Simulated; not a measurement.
# Layer-resolved density of states of 12 layers of GaP(110)

The density of states of 12 layers of GaP(110), projected onto the atoms of each layer (PBE, 8 × 6 k-points in the plane). Symbols along the top name the layers, the dashed line is the valence edge. The brightest or darkest 1 % of values share one colour.

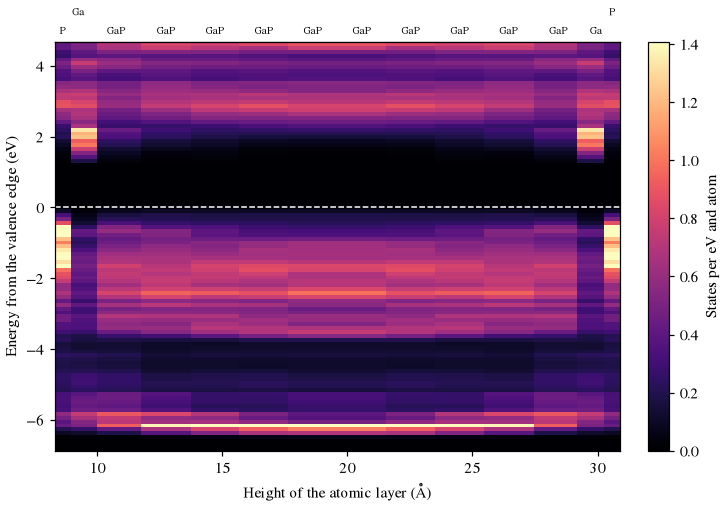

On this mesh of k-points the gap is 1.08 eV, and no layer has states in it. In the top 1 eV of the valence band the P layers at 8.6 and 30.6 Å have the most states per atom (1.10 per eV), in the lowest 1 eV of the conduction band the Ga layers at 9.2 and 29.9 Å (0.56). Only some of the empty bands were computed, so the map stops below the last of them and may lack states near its top.

Run time: 54 s on 8 threads of Arm Neoverse V2, shared host (SCF and DOS, PBE, GaP, 24 atoms, k-mesh 8×6×1, cutoff 420 eV).
